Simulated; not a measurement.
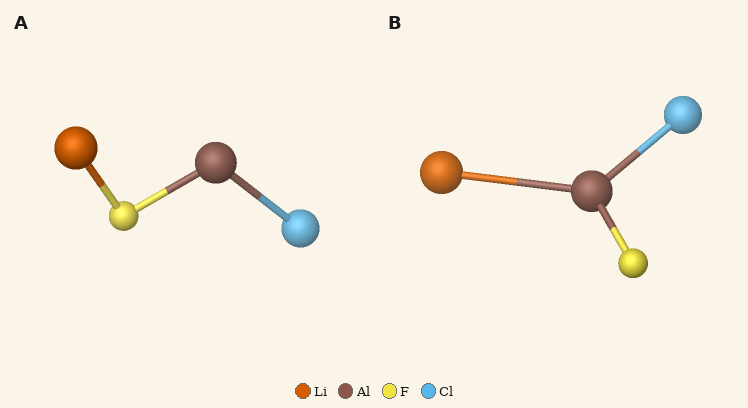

2 stationary structures of one formula. Geometries: PBE0-D4/def2-TZVP. Electronic energies: RHF-CCSD(T) (frozen core)/def2-TZVPP, without zero-point energy. No frequency run is at hand to confirm each as a minimum.

Which structure is the most stable?

Answer. A is lowest (Cs); B lies 4.7 kcal/mol above it (Cs).

Give E(B) − E(A) in kcal/mol at these levels too: B3LYP-D4/def2-TZVPP; PBE0-D4/def2-TZVP; RHF-CCSD(T) (frozen core)/def2-TZVPP; ωB97M-V/def2-TZVPP; PBE-D4/def2-TZVPP; PBE0-D4/def2-TZVPP; r2SCAN-D4/def2-TZVPP.

| level | E(B) − E(A) (kcal/mol) |
| --- | --- |
| B3LYP-D4/def2-TZVPP | +6.3 |
| PBE0-D4/def2-TZVP | +4.9 |
| RHF-CCSD(T) (frozen core)/def2-TZVPP | +4.7 |
| ωB97M-V/def2-TZVPP | +6.9 |
| PBE-D4/def2-TZVPP | +6.5 |
| PBE0-D4/def2-TZVPP | +5.1 |
| r2SCAN-D4/def2-TZVPP | +5.3 |

Timing: 14 timed runs behind this (inputs of 4 atoms) needed 0.5 to 12 s of wall time each (median 0.95 s), on 2 threads of AMD EPYC 9R45. The hosts were shared, so the times are rough. The program was a development build.
